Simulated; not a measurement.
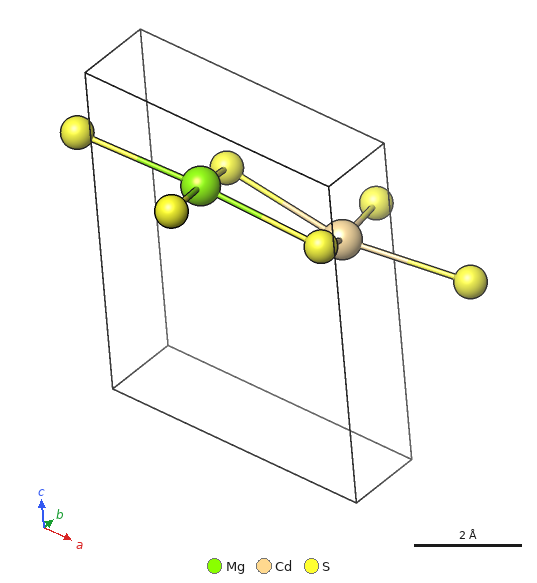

Drawn in the ball-and-stick manner and seen slightly off an axis. Thin lines show the cell (the run's own, in a reduced setting), with boundary atoms drawn in all their periodic places. Some neighbours outside the box are added.

```xyz
4
Lattice="5.0769 0.0000 0.0000 0.0000 5.0769 0.0000 -2.5385 -2.5385 5.8944" Properties=species:S:1:pos:R:3 pbc="T T T"
Mg    0.0000    0.0000    4.2564
Cd    2.5385    2.5385    3.8716
S     0.0000    2.5385    4.1809
S     2.5385    0.0000    4.1809
```

The numbers come from an electronic-structure code, DFT PBE, scalar-relativistic, plane waves, PAW, using E_cut = 420 eV, k-points about 0.13 Å⁻¹ apart, Gaussian smearing of 0.1 eV, no spin polarisation.

### What are the atomic charges by Bader's partition?

Mg +1.65 e; Cd +0.89 e; S -1.27 e.

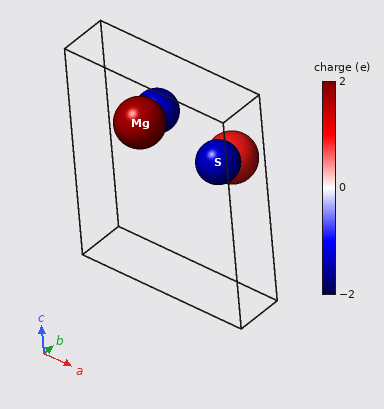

The atoms coloured by those charges.

It goes back to a random cell made by a generator, so it need not be a real form of the compound. Earlier steps of the study, as a rule a relaxation of our own, may have changed the cell and positions, so they can lie some per cent off the listed ones. It was the input of a calculation with the program.

The PBE single point behind this (4 atoms in its input) took 9.3 min on one thread of Intel Xeon at 2.5 GHz (Skylake/Cascade Lake), with a peak memory of 1.5 GiB. The command was `dft run input.yaml --threads 1 --pin off --max-ram 2560MiB --backend cpu --events-out ev --progress --plain --runs-dir out`. The host was shared with other jobs. The program was a development build.
